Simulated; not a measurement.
## Random alloy of the monolayer 2H WS2-WSe2 line, x = 0.5 (75 atoms): geometry optimisation

How does random alloy of the monolayer 2H WS2-WSe2 line, x = 0.5 (75 atoms) relax, and what do bonds, charges and levels look like afterwards?

Method: Kohn-Sham DFT, PBE, PAW (set soft_2, large core), plane waves.

## 1. Set-up

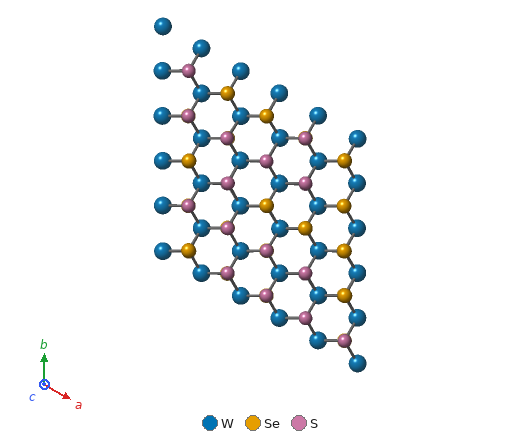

The starting structure, seen from above (tungsten blue, selenium orange, sulfur pink). Bonds to atoms that aren't drawn are left out. Some periodic images of atoms are drawn too.

The cell holds 75 atoms: 25 W, 25 Se and 25 S. Cell: a = 16.250 Å, b = 16.250 Å, c = 18.500 Å, α = 90.0°, β = 90.0°, γ = 120.0°. It derives from WS2 (monolayer 2H WS2-WSe2) and WSe2, repeated 5×5×1. Monolayer 2H WS2-WSe2: 75 atoms, 25 of 50 S sites given to Se at random, cell and internal coordinates interpolated linearly between the end members (Vegard's rule); not relaxed, displaced by a Gaussian of 0.02 Å. Lattice constants are starting values near those of PBE. Vacuum lies along c.

Limits known from the start: The host structure and its lattice constant were typed by rule, without a check against the phase diagram. Only the Γ point is sampled in the main run, in a cell whose shortest periodic width is 14 Å. No spin–orbit coupling is included, so levels derived from the heavy atoms are approximate.

## 2. Single point at the start

A single point comes first, to see the forces before anything moves.

The input, input.yaml:

```yaml
crystal:
  lattice:
    - [16.25, 0.0, 0.0]
    - [-8.125, 14.07291, 0.0]
    - [0.0, 0.0, 18.5]
  atoms:
    - { symbol: W, position: [0.00156, 0.99913, 0.49943] }
    - { symbol: Se, position: [0.13263, 0.0679, 0.58535] }
    - { symbol: Se, position: [0.13494, 0.06558, 0.41251] }
    - { symbol: W, position: [0.00073, 0.20208, 0.49777] }
    - { symbol: S, position: [0.13266, 0.26612, 0.58906] }
    - { symbol: Se, position: [0.13186, 0.26642, 0.41121] }
    - { symbol: W, position: [0.00047, 0.40083, 0.49881] }
    - { symbol: Se, position: [0.13538, 0.46795, 0.58838] }
    - { symbol: Se, position: [0.13396, 0.46569, 0.41203] }
    - { symbol: W, position: [0.99866, 0.59962, 0.50057] }
    - { symbol: S, position: [0.1322, 0.6661, 0.58709] }
    - { symbol: Se, position: [0.13182, 0.66571, 0.41215] }
    - { symbol: W, position: [0.99879, 0.80033, 0.50179] }
    - { symbol: S, position: [0.13411, 0.86639, 0.58688] }
    - { symbol: S, position: [0.13362, 0.86907, 0.41222] }
    - { symbol: W, position: [0.19935, 0.00027, 0.50227] }
    - { symbol: S, position: [0.33392, 0.06754, 0.58816] }
    - { symbol: Se, position: [0.33209, 0.06504, 0.41178] }
    - { symbol: W, position: [0.20016, 0.20083, 0.50091] }
    - { symbol: S, position: [0.33468, 0.26707, 0.58879] }
    - { symbol: Se, position: [0.3333, 0.26845, 0.41272] }
    - { symbol: W, position: [0.19998, 0.40069, 0.49992] }
    - { symbol: S, position: [0.33581, 0.46883, 0.5902] }
    - { symbol: S, position: [0.33059, 0.46461, 0.41162] }
    - { symbol: W, position: [0.20082, 0.60125, 0.50034] }
    - { symbol: S, position: [0.33063, 0.66623, 0.58873] }
    - { symbol: Se, position: [0.33416, 0.66775, 0.41192] }
    - { symbol: W, position: [0.19989, 0.80027, 0.50044] }
    - { symbol: Se, position: [0.33366, 0.86684, 0.58711] }
    - { symbol: S, position: [0.33388, 0.86684, 0.41338] }
    - { symbol: W, position: [0.40161, 0.00026, 0.49959] }
    - { symbol: S, position: [0.53285, 0.06727, 0.58792] }
    - { symbol: Se, position: [0.53294, 0.06673, 0.41149] }
    - { symbol: W, position: [0.40054, 0.19936, 0.50132] }
    - { symbol: S, position: [0.53425, 0.26751, 0.58665] }
    - { symbol: Se, position: [0.53407, 0.26772, 0.41113] }
    - { symbol: W, position: [0.3997, 0.40005, 0.49852] }
    - { symbol: Se, position: [0.53432, 0.46787, 0.58691] }
    - { symbol: S, position: [0.53283, 0.4648, 0.41212] }
    - { symbol: W, position: [0.39881, 0.60159, 0.50044] }
    - { symbol: S, position: [0.53275, 0.66557, 0.58921] }
    - { symbol: S, position: [0.53443, 0.66403, 0.4135] }
    - { symbol: W, position: [0.40224, 0.80048, 0.4987] }
    - { symbol: Se, position: [0.53427, 0.86641, 0.58718] }
    - { symbol: S, position: [0.53221, 0.86745, 0.41302] }
    - { symbol: W, position: [0.5996, 0.00074, 0.49876] }
    - { symbol: S, position: [0.73435, 0.06673, 0.58764] }
    - { symbol: S, position: [0.73383, 0.0679, 0.41297] }
    - { symbol: W, position: [0.60075, 0.2002, 0.50008] }
    - { symbol: S, position: [0.73426, 0.267, 0.58858] }
    - { symbol: S, position: [0.73122, 0.26321, 0.41329] }
    - { symbol: W, position: [0.60301, 0.40063, 0.49989] }
    - { symbol: Se, position: [0.73308, 0.4665, 0.58786] }
    - { symbol: S, position: [0.73158, 0.46593, 0.41108] }
    - { symbol: W, position: [0.6001, 0.59958, 0.50054] }
    - { symbol: S, position: [0.73382, 0.66807, 0.58807] }
    - { symbol: S, position: [0.73468, 0.66397, 0.41146] }
    - { symbol: W, position: [0.60291, 0.80359, 0.49973] }
    - { symbol: S, position: [0.73323, 0.86635, 0.58928] }
    - { symbol: Se, position: [0.73346, 0.86763, 0.41182] }
    - { symbol: W, position: [0.79866, 0.00045, 0.50054] }
    - { symbol: S, position: [0.93485, 0.06651, 0.58717] }
    - { symbol: Se, position: [0.9342, 0.06701, 0.41247] }
    - { symbol: W, position: [0.80073, 0.20165, 0.5004] }
    - { symbol: Se, position: [0.93647, 0.26825, 0.58855] }
    - { symbol: Se, position: [0.93176, 0.26752, 0.41262] }
    - { symbol: W, position: [0.80174, 0.40148, 0.49957] }
    - { symbol: Se, position: [0.93395, 0.46587, 0.58995] }
    - { symbol: Se, position: [0.93044, 0.46416, 0.41038] }
    - { symbol: W, position: [0.79811, 0.59841, 0.50211] }
    - { symbol: Se, position: [0.93198, 0.66476, 0.58904] }
    - { symbol: Se, position: [0.93173, 0.66491, 0.41311] }
    - { symbol: W, position: [0.80046, 0.79938, 0.50152] }
    - { symbol: Se, position: [0.93464, 0.86896, 0.58838] }
    - { symbol: Se, position: [0.93533, 0.86682, 0.41084] }
kpoints:
  mp_grid: { grid: [1, 1, 1] }
hamiltonian:
  xc: pbe
  pseudopotentials: { kind: paw, core: large }
scf:
  occupations: { method: fermi_dirac, width: 0.025 }
output:
  forces: true
```

Started as:

```sh
$ dft run input.yaml --threads 5 --pin off --max-ram 76800MiB --backend cuda --events-out ev --progress --plain --runs-dir out
```

Numbers of over 12 decimals in the logs are rounded to 6 here.

Output:

```text
Engine: dft, x86_64-unknown-linux-gnu
Pseudopotentials: kind: paw
Pseudopotential: W, paw, valence charge 14, recommended cutoff 420 eV (normal), W.paw
Pseudopotential: Se, paw, valence charge 6, recommended cutoff 420 eV (normal), Se.paw#standard-large-core
Pseudopotential: S, paw, valence charge 6, recommended cutoff 420 eV (normal), S.paw
[... 5 lines on functional and potentials left out ...]
device memory: the entry about to start is reckoned to put 7.0 GiB on a device that reports 58.2 GiB free
GPU FFT provider: cuFFT
GPU libraries: cuBLAS 13.8.2, cuFFT 12.4.0, cuSOLVER 12.3.4
Crystal: 75 atoms, lattice volume = 4230.669 Å³
Basis set: ecut = 420 eV, 82609 PW (Γ), exchange–correlation on 240×240×250 points (8 copies of the dense FFT grid, shifted against one another)
Bands: 400, of which v1, the nominal top of the filled ones, is band 325 counted from 1 (324 counted from 0)
Symmetry: 1 space group operations
Space group: P1 (ITA 1), of the structure as read, at distance tolerance 1.6e-4 Å
k-points: 1
[... 7 lines on functional and potentials left out ...]
Initial density: superposition of atomic densities (neutral atoms: chi_scale 0, normalization atom)
Initial wavefunctions: pseudopotential atomic-orbital guess
GPU buffer pool allocated for 1800000 grid points (all kernels)
GPU transforms: local potential and band sums: pruned to the plane-wave sphere, on 120×120×125
Functional: x = pbe(κ = 0.804, μ = 0.219515), c = pbe(β = 0.066725)
SCF iter   1: F=—  HF=-346684.366196 eV  |F-HF|=—  |Δ(HF+E_count)|=         —  Δρ=2.41e-2  dr2=2.91e1  ethr=3.10e-3  ⟨swp⟩=9.0  Hψ=1908  notcnv=0  defer=2
preconditioner: auto → Resta (q_TF=auto, 1.997 Å⁻¹)  ε∞=3.1  [insulator: Δε(μ)=2.017 eV  Ē_g=8.278 eV  σ=0.025 eV  W_gap=1.00  n_scr=562 (ndim 8)  ℏωp=12.1 eV  f_vac=0.616  D(μ)=0.00/eV (n_scr^D=0)  ε∞_Penn≈3.1  vacuum switching on, ρ_ref=5.0e-3 e/Å³]
SCF iter   2: F=—  HF=-346677.138715 eV  |F-HF|=—  |Δ(HF+E_count)|=    7.23e0  Δρ=1.12e-2  dr2=9.19e0  ethr=3.10e-3  ⟨swp⟩=3.0  Hψ=671  notcnv=0  defer=57
SCF iter   3: F=—  HF=-346676.386174 eV  |F-HF|=—  |Δ(HF+E_count)|=   7.53e-1  Δρ=7.72e-3  dr2=5.66e0  ethr=1.41e-3  ⟨swp⟩=4.0  Hψ=999  notcnv=0  defer=34
automatic band count: iteration 3 solves 377 bands in place of 400: the levels show a gap, and the empty bands left out lie too high to hold charge; the band table lists the bands solved (type scf.n_extra_bands for more)
SCF iter   4: F=—  HF=-346675.754146 eV  |F-HF|=—  |Δ(HF+E_count)|=   6.32e-1  Δρ=2.89e-3  dr2=1.21e0  ethr=8.70e-4  ⟨swp⟩=4.0  Hψ=1060  notcnv=0  defer=39
SCF iter   5: F=—  HF=-346675.633147 eV  |F-HF|=—  |Δ(HF+E_count)|=   1.21e-1  Δρ=1.25e-3  dr2=1.06e-1  ethr=1.86e-4  ⟨swp⟩=7.0  Hψ=699  notcnv=0  defer=42
SCF iter   6: F=—  HF=-346675.631125 eV  |F-HF|=—  |Δ(HF+E_count)|=   2.02e-3  Δρ=5.43e-4  dr2=3.52e-2  ethr=1.63e-5  ⟨swp⟩=4.0  Hψ=690  notcnv=0  defer=34
SCF iter   7: F=—  HF=-346675.630591 eV  |F-HF|=—  |Δ(HF+E_count)|=   5.34e-4  Δρ=2.47e-4  dr2=6.23e-3  ethr=5.42e-6  ⟨swp⟩=2.0  Hψ=498  notcnv=0  defer=34
SCF iter   8: F=—  HF=-346675.632609 eV  |F-HF|=—  |Δ(HF+E_count)|=   2.02e-3  Δρ=1.20e-4  dr2=1.13e-3  ethr=9.58e-7  ⟨swp⟩=3.0  Hψ=543  notcnv=0  defer=34
SCF iter   9: F=—  HF=-346675.629395 eV  |F-HF|=—  |Δ(HF+E_count)|=   3.21e-3  Δρ=6.30e-5  dr2=6.81e-4  ethr=1.74e-7  ⟨swp⟩=3.0  Hψ=565  notcnv=0  defer=34
SCF iter  10: F=—  HF=-346675.631260 eV  |F-HF|=—  |Δ(HF+E_count)|=   1.87e-3  Δρ=3.11e-5  dr2=1.22e-4  ethr=1.05e-7  ⟨swp⟩=2.0  Hψ=506  notcnv=0  defer=34
SCF iter  11: F=—  HF=-346675.629380 eV  |F-HF|=—  |Δ(HF+E_count)|=   1.88e-3  Δρ=1.18e-5  dr2=1.20e-5  ethr=1.87e-8  ⟨swp⟩=3.0  Hψ=623  notcnv=0  defer=34
SCF iter  12: F=—  HF=-346675.628445 eV  |F-HF|=—  |Δ(HF+E_count)|=   9.35e-4  Δρ=6.93e-6  dr2=3.58e-6  ethr=1.85e-9  ⟨swp⟩=2.0  Hψ=507  notcnv=0  defer=34
SCF iter  13: F=—  HF=-346675.628445 eV  |F-HF|=—  |Δ(HF+E_count)|=   4.12e-7  Δρ=3.83e-6  dr2=1.76e-6  ethr=5.51e-10  ⟨swp⟩=2.0  Hψ=500  notcnv=0  defer=34
SCF iter  14: F=—  HF=-346675.628445 eV  |F-HF|=—  |Δ(HF+E_count)|=   1.39e-7  Δρ=1.71e-6  dr2=3.25e-7  ethr=2.70e-10  ⟨swp⟩=2.0  Hψ=505  notcnv=0  defer=34
SCF iter  15: F=-346675.628445 eV  HF=-346675.628445 eV  |F-HF|=8.50e-9  |Δ(HF+E_count)|=   1.92e-8  Δρ=8.86e-7  dr2=3.44e-8  ethr=1.54e-11  ⟨swp⟩=5.0  Hψ=1239  notcnv=0
SCF 1 converged in 15 iterations: F = -346675.628445 eV  dr2 = 3.44e-8
  greatest PAW one-centre occupation: 1.000 electrons in one spin orbital (limit 2), on the W atom at site 39 (counted from 0), in its partial waves of l = 0
SCF converged after 15 iterations
Free energy (F): -346675.628445 eV
Harris-Foulkes:  -346675.628445 eV  (|F-HF|=8.50e-9)
Internal energy: -346675.628445 eV  (E = F + TS)
E sigma→0 (E₀):  -346675.628445 eV
Fermi energy:    0.930492 eV
--- Per-component energies (eV) ---
  E_band       = -11748.443653
  E_kinetic    = 16476.039364
  E_local      = -334217.050535  (includes V_loc(G=0)·N_el)
  E_nonlocal   = 2073.433613
  E_hartree    = 158801.923667
  E_xc         = -13875.706687
  E_vxc        = -10214.529399  (∫ρ·V_xc dr)
  E_paw        = -284185.500436  (= ΣΔE_a)
  E_vpaw       = -3470.119962  (= ΣTr[D̂ρ^β])
  E_aug_tail   = -0.001353  (compensation charges beyond the density's cutoff)
  E_ewald      = 108251.233921
  E_smearing   = -0.000000  (= −TS)
  E_closure    = 0.000000  (closes the sum)
  Σ components = -346675.628445   (vs F -346675.628445, Δ=0.00e0)
--- Forces (eV/Å), atoms counted from 1 ---
  atom   1  W     -1.45838262     0.54430004     0.42337734
  atom   2  Se     0.18727114     0.04030661     2.71994846
  atom   3  Se    -0.06823520     0.36362393    -1.54994918
  atom   4  W      0.73230571    -0.89398659     2.74363810
  atom   5  S     -0.01744125     0.22552450    -1.50331749
  atom   6  Se     0.47131394     0.26440268    -1.33492429
  atom   7  W     -0.09427428     0.18873427     0.88862753
  atom   8  Se    -0.19747086    -0.08718123     1.18196021
  atom   9  Se    -0.06062469     0.47224434    -1.56123890
  atom  10  W      1.05945644    -0.15820062     0.52744857
  atom  11  S      0.06316975     0.23804239    -0.94849396
  atom  12  Se     0.03598120     0.29051647    -1.24373644
  atom  13  W      1.91008438     0.45756655    -0.67319164
  atom  14  S     -0.13107494    -0.05038793    -0.66506777
[...]
atom  74  Se    -0.18059458    -0.27691509     1.76012949
  atom  75  Se    -0.37043124    -0.36970929    -0.99999703
  max |Σ_I F_I| component: 4.55e-5 eV/Å
```

Elapsed: 6.9 s, on 1 × NVIDIA H100 80GB HBM3 with 5 threads of AMD EPYC 7R13 (Zen 3), shared host; peak memory 1.8 GiB.

Reading the cycles: dr2 is the Hartree energy of the density residual (eV), the measure of convergence; HF is the Harris–Foulkes estimate of the energy, which meets the free energy F at convergence.

That memory is the host's; the program planned up to 7 GiB on the GPU.

The program notes that potentials were chosen by core size.

The run gave:

```
free energy            : -346675.6284 eV
free energy per atom   : -4622.3417 eV/atom
SCF cycles             : 15
r.m.s. force component : 0.8753 eV/Å
longest force          : 2.977 eV/Å
Fermi energy           : 0.9305 eV
```

The r.m.s. force component of 0.88 eV/Å sets the starting point.

Length of the force by element:

| element | coordination | atoms | mean length of the force (eV/Å) | spread | least | most |
| --- | --- | --- | --- | --- | --- | --- |
| S | all | 25 | 1.26 | 0.296 | 0.680 | 1.89 |
| Se | all | 25 | 1.46 | 0.385 | 0.860 | 2.73 |
| W | all | 25 | 1.63 | 0.512 | 0.702 | 2.98 |

## 3. Relaxation

The atoms are relaxed in the fixed cell, aiming at the force tolerance of the input.

input.yaml, as its differences from that of step 2:

```diff
@@ -16 +16,4 @@
   forces: true
+relax:
+  f_tol: 0.04
+  max_steps: 150
```

Output:

```text
[...]
GPU FFT provider: cuFFT
GPU libraries: cuBLAS 13.8.2, cuFFT 12.4.0, cuSOLVER 12.3.4
Crystal: 75 atoms, lattice volume = 4230.669 Å³
Basis set: ecut = 420 eV, 82609 PW (Γ), exchange–correlation on 240×240×250 points (8 copies of the dense FFT grid, shifted against one another)
Bands: 400, of which v1, the nominal top of the filled ones, is band 325 counted from 1 (324 counted from 0)
Symmetry: 1 space group operations
[...]
k-points: 1
[...]
GPU buffer pool allocated for 1800000 grid points (all kernels)
[...]
SCF iter   1: F=—  HF=-346684.366237 eV  |F-HF|=—  |Δ(HF+E_count)|=         —  Δρ=2.41e-2  dr2=2.91e1  ethr=3.10e-3  ⟨swp⟩=9.0  Hψ=1908  notcnv=0  defer=2
[...]
SCF iter  11: F=-346675.628440 eV  HF=-346675.628445 eV  |F-HF|=4.81e-6  |Δ(HF+E_count)|=   1.27e-5  Δρ=1.16e-5  dr2=1.09e-5  ethr=6.15e-9  ⟨swp⟩=3.0  Hψ=1465  notcnv=0
SCF 1 converged in 11 iterations: F = -346675.628440 eV  dr2 = 1.09e-5
[...]
relax step   1: F+E_penalty+E_count = -346675.62843972 eV  Δ(F+E_penalty+E_count) = +0.000e0 eV  max|allowed force component| = 2.744e0 eV/Å  Δτ_max = 0.0000 Å  (11 SCF iters, dr2 threshold 4.00e-5 eV, accepted)
[...]
relax step   2: F+E_penalty+E_count = -346678.73796054 eV  Δ(F+E_penalty+E_count) = -3.110e0 eV  max|allowed force component| = 1.407e0 eV/Å  Δτ_max = 0.1958 Å  (8 SCF iters, dr2 threshold 1.00e-4 eV, accepted)
[...]
relax step   3: F+E_penalty+E_count = -346679.50220650 eV  Δ(F+E_penalty+E_count) = -7.642e-1 eV  max|allowed force component| = 7.467e-2 eV/Å  Δτ_max = 0.1024 Å  (7 SCF iters, dr2 threshold 1.00e-4 eV, accepted)
[...]
relax step   4: F+E_penalty+E_count = -346679.50524942 eV  Δ(F+E_penalty+E_count) = -3.043e-3 eV  max|allowed force component| = 3.416e-3 eV/Å  Δτ_max = 0.0076 Å  (8 SCF iters, accepted)
SCF converged after 8 iterations
Free energy (F): -346679.505249 eV
[...]
Internal energy: -346679.505249 eV  (E = F + TS)
E sigma→0 (E₀):  -346679.505249 eV
Fermi energy:    0.989014 eV
[...]
--- Forces (eV/Å), atoms counted from 1 ---
  atom   1  W     -0.00114292    -0.00043979    -0.00099134
  atom   2  Se     0.00160727     0.00003813    -0.00138743
  atom   3  Se     0.00072378    -0.00025454    -0.00073520
  atom   4  W      0.00060239     0.00090865     0.00172620
  atom   5  S     -0.00185556     0.00002442    -0.00077479
  atom   6  Se     0.00066516    -0.00085814    -0.00197530
  atom   7  W     -0.00082451    -0.00177754    -0.00005785
  atom   8  Se     0.00021763     0.00049884     0.00027218
  atom   9  Se     0.00120295     0.00099224    -0.00037433
  atom  10  W     -0.00009013     0.00030142     0.00117625
  atom  11  S      0.00006913    -0.00037017    -0.00141925
  atom  12  Se     0.00050950    -0.00120363    -0.00037285
  atom  13  W      0.00113808     0.00170524    -0.00020175
  atom  14  S     -0.00015045     0.00048735     0.00111864
[...]
atom  74  Se    -0.00013623     0.00162538    -0.00044089
  atom  75  Se     0.00010751     0.00030279    -0.00005895
  max |Σ_I F_I| component: 7.22e-5 eV/Å
--- Relaxed structure (4 steps of the walk, 4 accepted, 0 SCFs on fresh bases) ---
  F+E_penalty+E_count = -346679.50524942 eV   max|allowed force component| = 3.416e-3 eV/Å
  atoms:
    - { symbol: W, position: [-0.00117734, 1.000596, 0.498899] }
    - { symbol: Se, position: [0.134661, 0.068498, 0.590378] }
    - { symbol: Se, position: [0.133574, 0.065269, 0.407172] }
    - { symbol: W, position: [0.000725554, 0.199337, 0.498180] }
[...]
- { symbol: Se, position: [0.931790, 0.864242, 0.408987] }
```

Run time: 9.8 s. Hardware: 1 × NVIDIA H100 80GB HBM3 with 5 threads; peak memory 1.8 GiB; 16 s of CPU time.

That memory is the host's; the program planned up to 7 GiB on the GPU.

Step by step:

| step | energy less that of the first step (eV) | largest force component (eV/Å) |
| --- | --- | --- |
| 1 | 0.0000 | 2.7435 |
| 2 | -3.1095 | 1.4074 |
| 3 | -3.8738 | 0.0747 |
| 4 | -3.8768 | 0.0034 |

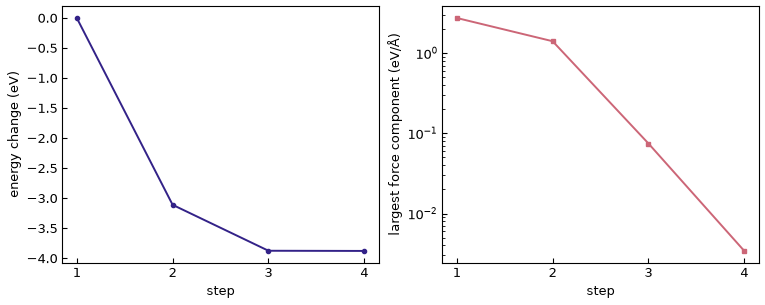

Energy and largest force along the relaxation.

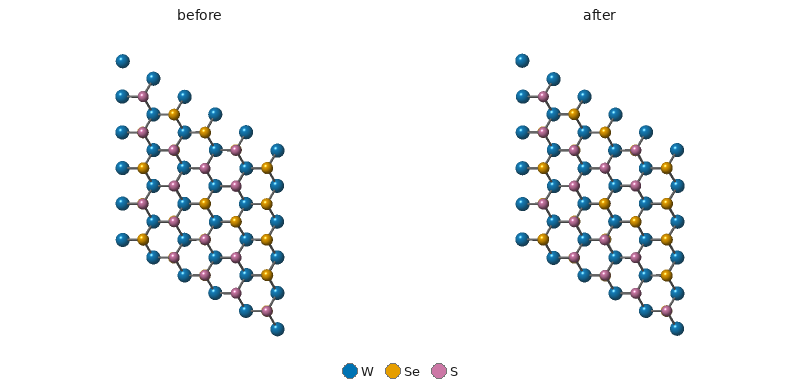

The structure before and after the relaxation, drawn at the same scale. Bonds to atoms that aren't drawn are left out.

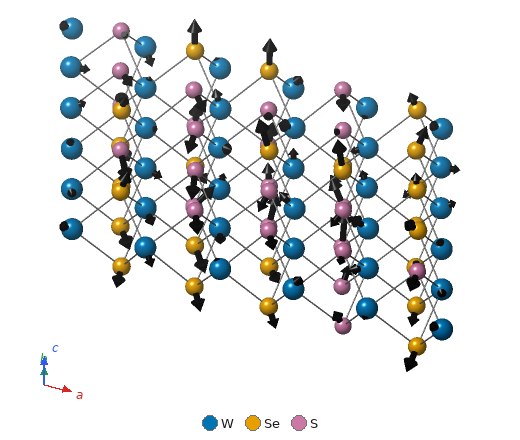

Displacements in the relaxation, exaggerated; the longest in the cell stands for 0.19 Å. Bonds to atoms that aren't drawn are left out. Some periodic images of atoms are drawn too.

The atoms that moved most (Å):

| atom | dx | dy | dz | length |
| --- | --- | --- | --- | --- |
| S54 | 0.005 | 0.019 | 0.189 | 0.190 |
| Se38 | -0.037 | -0.028 | 0.168 | 0.174 |
| Se53 | -0.014 | -0.022 | 0.166 | 0.168 |
| S5 | 0.030 | 0.008 | -0.159 | 0.162 |
| Se44 | -0.001 | 0.010 | 0.160 | 0.160 |
| S39 | 0.006 | 0.064 | 0.147 | 0.160 |
| S57 | -0.063 | -0.001 | 0.137 | 0.151 |
| Se29 | -0.013 | 0.018 | 0.146 | 0.148 |

The relaxation changed the energy by -51.7 meV/atom, and atoms moved by 0.096 Å r.m.s., 0.19 Å at most.

(Part 1 of 3 ends here.)

[Logs are printed without paths, hosts, clocks, repeated set-up lines and the standing remarks that a program may print on its own settings, such as how far it seeks lower states.]

[Hosts, paths, dates, database ids (printed as entryN), source tags and the programs' standing remarks are cut or masked in the printed files.]
